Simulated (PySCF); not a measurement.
NMR shielding calculation of C$_{7}$H$_{14}$

- system: C$_{7}$H$_{14}$ (1-heptene)
- method: GIAO CAM-B3LYP/6-31++G** NMR shielding, non-relativistic, gas phase (PySCF 2.14.0)

The geometry comes from this level: GFN2-xTB. It belongs to a series of runs on one base structure; here: CAM-B3LYP/6-31++G**; conv 1e-08; guess sap. Figures and captions count atoms from 1; the log counts them from 0 in places.

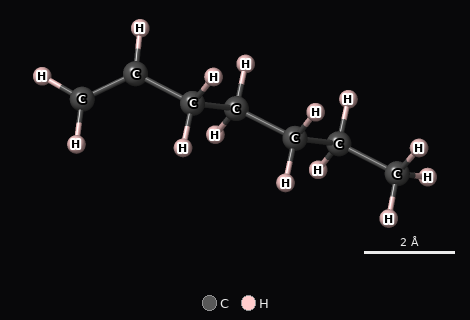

Figure 1. The structure (ball-and-stick view, seen at a tilt). Bond lengths as drawn: C–C 1.32 to 1.53 Å and C–H 1.08 to 1.09 Å.

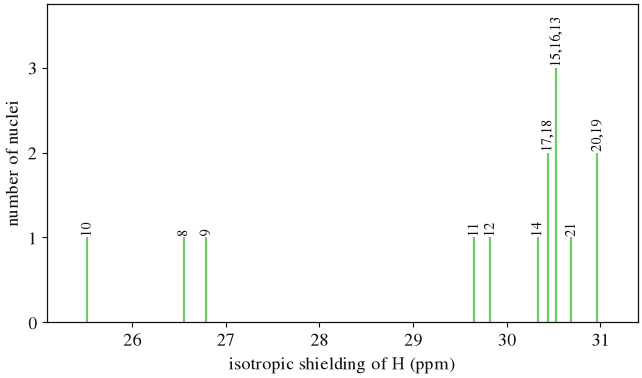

Figure 2. Isotropic shieldings of the hydrogen nuclei in this fixed geometry, labelled by atom number; shielding grows to the right, so chemical shift grows to the left. The least shielded is H10 (25.5 ppm), the most shielded H19 (31.0 ppm).

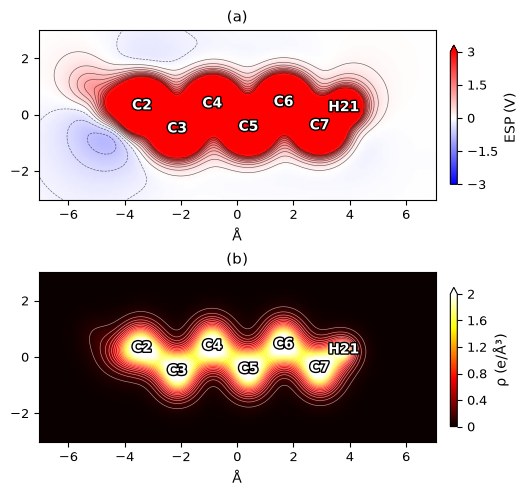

Figure 3. (a) molecular electrostatic potential; (b) total electron density on the plane of atoms C3, C4 and C5. The plane passes through C and H nuclei.

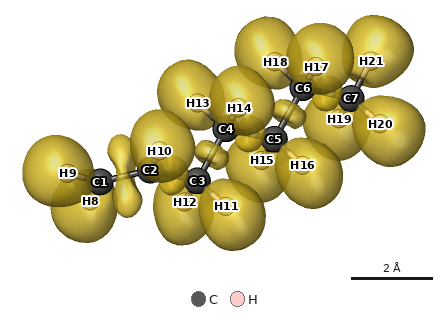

Figure 4. Isosurface of the ELF at 0.8 (yellow), seen at a tilt. Core shells and regions of very low density are left out. The ELF exceeds this value in six regions between bonded C–C atoms (shared pairs) and 14 regions around hydrogen nuclei. Values along the shortest contacts: C–C (1.32 Å): the ELF peaks at about 0.95 between the atoms (a multiple bond by its length, whose ELF region spreads away from the axis).

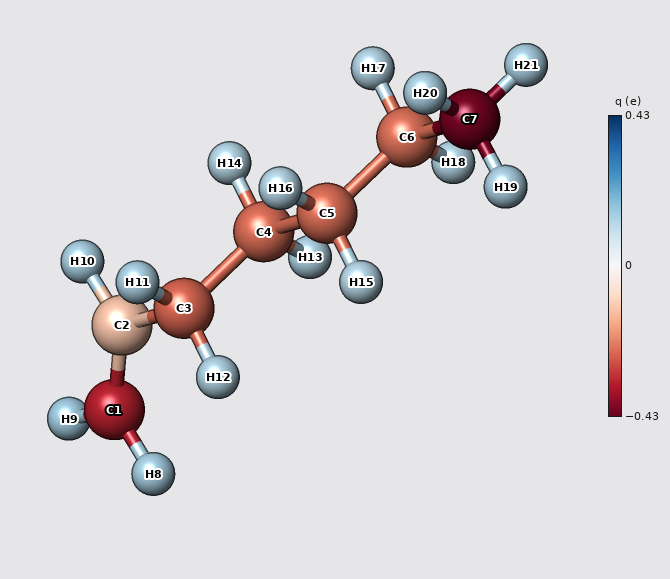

Figure 5. IAO charges, as the colour of each atom (ball-and-stick view, seen at a tilt; atoms are numbered from 1 in the order of the input). By element: C −0.41 to −0.12 and H +0.12 to +0.15 e.

The input that produced these results follows, with the program's output.

Input:
```
{"job": {"kind": "nmr", "xc": "CAM-B3LYP", "basis": "6-31++G**", "pop": true, "scf": {"conv": 1e-08, "guess": "sap"}}, "charge": 0, "multiplicity": 1}
C      3.840285     0.173581    -0.521524
C      2.863483    -0.362187     0.185300
C      1.579916     0.327980     0.518009
C      0.377499    -0.409434    -0.080873
C     -0.940408     0.279978     0.263877
C     -2.144252    -0.447073    -0.331175
C     -3.455933     0.248317     0.012895
H      3.773004     1.177802    -0.907385
H      4.749385    -0.359764    -0.741442
H      2.953125    -1.374857     0.558277
H      1.463970     0.364226     1.605672
H      1.603012     1.354036     0.144871
H      0.492232    -0.456255    -1.166593
H      0.359853    -1.435818     0.294260
H     -0.919157     1.306487    -0.110464
H     -1.048988     0.328119     1.350359
H     -2.167845    -1.472875     0.044373
H     -2.033987    -0.495581    -1.417068
H     -3.460683     1.265987    -0.371650
H     -3.595694     0.290407     1.091038
H     -4.297738    -0.286129    -0.421226
```

The first line tells a small driver script what to run in PySCF; the rest is the geometry in Å.

Run as:
```bash
OMP_NUM_THREADS=1 python <driver script> task.json out
```

What the program printed:
```
final grid: 153664 points
cycle   1  E = -254.0313315540  dE =  1.722e+01  |g| = 6.091e+00  |ddm| = 1.438e+03
cycle   2  E = -233.4985135724  dE =  2.053e+01  |g| = 1.030e+01  |ddm| = 1.436e+03
cycle   3  E = -272.5049631517  dE = -3.901e+01  |g| = 2.938e+00  |ddm| = 1.592e+01
cycle   4  E = -274.2596484643  dE = -1.755e+00  |g| = 1.617e+00  |ddm| = 9.991e+00
cycle   5  E = -274.8839890988  dE = -6.243e-01  |g| = 5.936e-01  |ddm| = 8.041e+00
cycle   6  E = -274.9775576548  dE = -9.357e-02  |g| = 3.218e-01  |ddm| = 3.343e+00
cycle   7  E = -275.0027767802  dE = -2.522e-02  |g| = 4.153e-02  |ddm| = 8.255e-01
cycle   8  E = -275.0033617468  dE = -5.850e-04  |g| = 2.422e-02  |ddm| = 2.562e-01
cycle   9  E = -275.0035030221  dE = -1.413e-04  |g| = 4.664e-03  |ddm| = 7.053e-02
cycle  10  E = -275.0035101844  dE = -7.162e-06  |g| = 1.261e-03  |ddm| = 2.916e-02
cycle  11  E = -275.0035106873  dE = -5.030e-07  |g| = 3.230e-04  |ddm| = 8.533e-03
cycle  12  E = -275.0035107137  dE = -2.639e-08  |g| = 1.019e-04  |ddm| = 1.327e-03
cycle  13  E = -275.0035107167  dE = -3.030e-09  |g| = 1.803e-05  |ddm| = 4.621e-04
converged SCF energy = -275.0035107167

GIAO shielding tensors (ppm)
atom      isotropic    diamagn.    paramagn.     s11        s22        s33       span
  0 C       87.522     261.266    -173.744    -13.082    106.578    169.072    182.154
  1 C       58.266     251.293    -193.026    -56.205     64.131    166.874    223.079
  2 C      156.665     243.083     -86.418    139.223    153.262    177.510     38.286
  3 C      161.048     259.384     -98.336    142.162    156.896    184.086     41.924
  4 C      159.762     255.304     -95.542    140.082    155.007    184.197     44.115
  5 C      169.497     242.216     -72.719    156.748    167.713    184.029     27.281
  6 C      181.059     236.263     -55.204    169.543    174.964    198.669     29.126
  7 H       26.550      32.674      -6.124     23.403     25.779     30.469      7.067
  8 H       26.790      29.193      -2.403     23.976     25.649     30.743      6.767
  9 H       25.521      26.690      -1.170     22.829     24.962     28.772      5.943
 10 H       29.654      30.769      -1.115     25.707     29.826     33.430      7.723
 11 H       29.826      32.574      -2.748     25.939     30.147     33.391      7.452
 12 H       30.557      36.331      -5.774     26.176     31.579     33.915      7.739
 13 H       30.331      36.657      -6.326     25.866     31.289     33.836      7.970
 14 H       30.496      35.531      -5.034     25.919     31.819     33.752      7.833
 15 H       30.534      35.315      -4.781     26.135     31.691     33.776      7.642
 16 H       30.438      30.029       0.410     25.506     30.829     34.980      9.474
 17 H       30.439      29.863       0.576     25.570     30.850     34.896      9.327
 18 H       30.969      26.983       3.987     26.918     29.369     36.621      9.702
 19 H       30.968      26.970       3.998     26.961     29.319     36.623      9.662
 20 H       30.691      28.134       2.557     26.012     28.174     37.888     11.876
```

Results in brief:

- outcome: converged
- total energy: −275.003511 hartree
- HOMO: −8.62 eV
- LUMO: 0.47 eV
- dipole moment: 0.45 D
- isotropic shielding, C: 58.3 to 181.1 ppm
- isotropic shielding, H: 25.5 to 31.0 ppm
- hardware: 1 CPU thread, shared host
- wall time: 50 s
- peak memory: 1.1 GiB

Settings chosen away from the usual ones: CAM-B3LYP/6-31++G**; conv 1e-08; guess sap.

Hardware used: one thread of Arm Neoverse V2. The machine was shared with other jobs.
